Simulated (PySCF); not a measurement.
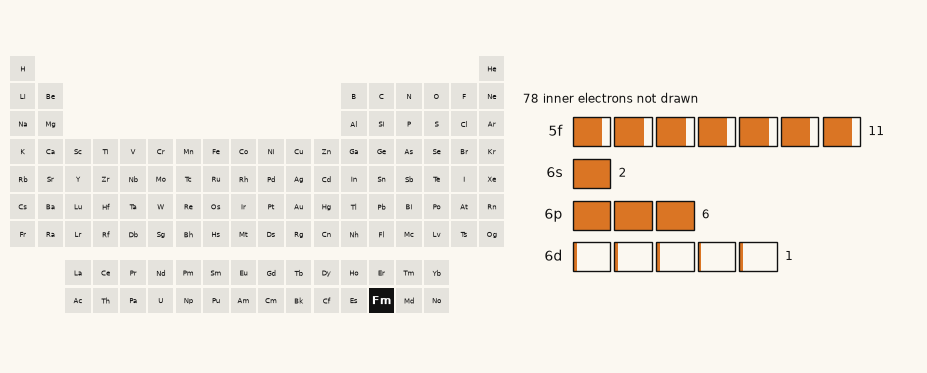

Left, the place of fermium in the periodic table; right, the outer shells of the nominal configuration: a box for each of the 2l + 1 orbitals, shaded by the share of the shell that is filled, with the electron count at the right.

**Run report: Fm²⁺, atomic calculation**

- system: Fm²⁺, configuration 1s2 2s2 2p6 3s2 3p6 3d10 4s2 4p6 4d10 4f14 5s2 5p6 5d10 5f11 6s2 6p6 6d1, multiplicity 5.
- method: unrestricted wB97X-V, cc-pVDZ-X2C, spin-free X2C-1e, Gaussian nucleus (PySCF)

The input:
```python
from pyscf import gto, scf, dft, mp, cc
import basis_set_exchange as bse
mol = gto.M(atom="Fm 0 0 0", charge=2, spin=4, symmetry="D2h",
            basis=gto.basis.parse(bse.get_basis("cc-pVDZ-X2C", elements=["Fm"], fmt="nwchem")),
            nucmod="G")
mf = dft.UKS(mol, xc="WB97X_V").sfx2c1e()
mf.irrep_nelec = {'Ag': (13, 12), 'B1g': (3, 3), 'B2g': (3, 3), 'B3g': (3, 3), 'Au': (2, 2), 'B1u': (9, 9), 'B2u': (9, 8), 'B3u': (9, 7)}
mf.kernel()
```

The script is an equivalent of what the driver set up; the driver started from orbitals of its own, so the log can be shorter than this script's would be, and it computed the properties (radii, ⟨L²⟩, response) afterwards. It held the occupations shell by shell, which the script's counts by irreducible representation don't always enforce.

Hardware: 1 CPU thread, shared host.

Log (extracts):
```
damping factor = 0
level_shift factor = 0
DIIS = <class 'pyscf.scf.diis.CDIIS'>
diis_start_cycle = 1
diis_space = 10
diis_damp = 0
SCF conv_tol = 1e-09
SCF conv_tol_grad = None
number electrons alpha = 51  beta = 47
XC functionals = WB97X_V
    N. Mardirossian and M. Head-Gordon.,  Phys. Chem. Chem. Phys. 16, 9904-9924 (2014)
NLC functional = WB97X_V
cycle= 1 E= -34728.5613648175  delta_E= -0.012  |g|= 0.0699  |ddm|= 0.177
cycle= 2 E= -34728.5613638636  delta_E= 9.54e-07  |g|= 0.0704  |ddm|= 0.101
cycle= 3 E= -34728.5620248501  delta_E= -0.000661  |g|= 0.00889  |ddm|= 0.0476
cycle= 4 E= -34728.5621531503  delta_E= -0.000128  |g|= 0.00423  |ddm|= 0.0497
cycle= 5 E= -34728.5621706966  delta_E= -1.75e-05  |g|= 0.00434  |ddm|= 0.00646
cycle= 6 E= -34728.5618274175  delta_E= 0.000343  |g|= 0.000839  |ddm|= 0.241
cycle= 7 E= -34728.5618275106  delta_E= -9.31e-08  |g|= 0.000193  |ddm|= 0.0104
cycle= 8 E= -34728.5618274178  delta_E= 9.28e-08  |g|= 3.71e-05  |ddm|= 0.00465
cycle= 9 E= -34728.5618274184  delta_E= -6.26e-10  |g|= 8.96e-06  |ddm|= 9.4e-05
converged SCF energy = -34728.5618274184  <S^2> = 6.001005  2S+1 = 5.000402
```

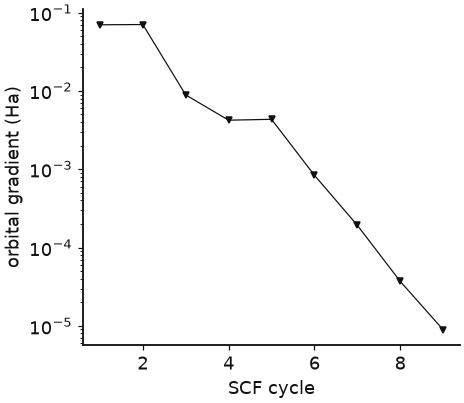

Convergence: orbital gradient against the SCF cycle. The residual falls almost steadily, with no more than small rises or pauses. It goes from 0.070 to 9.0×10⁻⁶ in 9 steps.

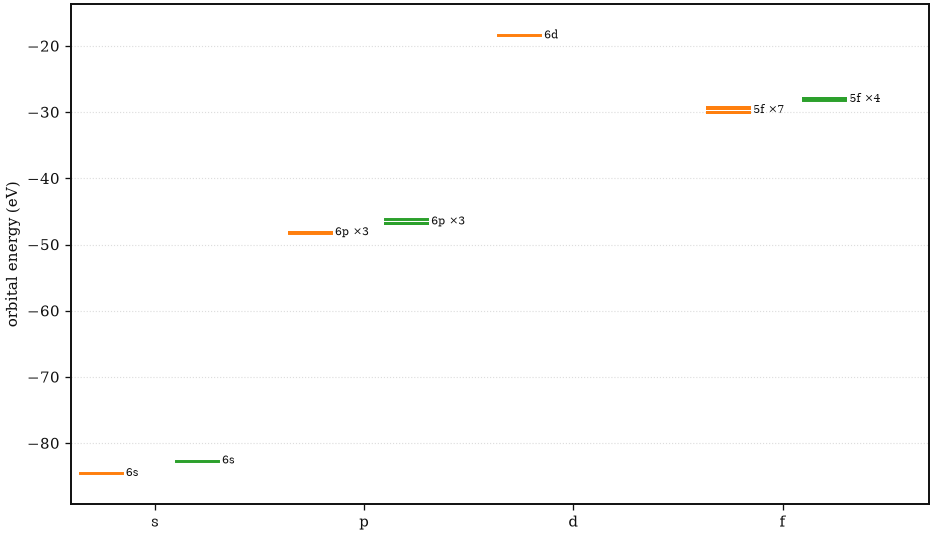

Orbital energies of the mean field, from the top down to −84.5 eV, by angular momentum, α spin at the left of each column and β at the right; ×n counts the orbitals under one label. The highest filled orbital is 6d α at −18.4 eV, the lowest empty one f β at −16.4 eV.

Key numbers:

- outcome: converged
- total energy: −34728.5618 hartree
- ⟨S²⟩: 6.001
- ⟨L²⟩: 40.00
- SCF iterations: 9
- CPU time: 31 s (integrals apart)

Notes:

This is not the ground configuration of the species. ⟨L²⟩ departs from that of the intended term, so the determinant mixes terms.
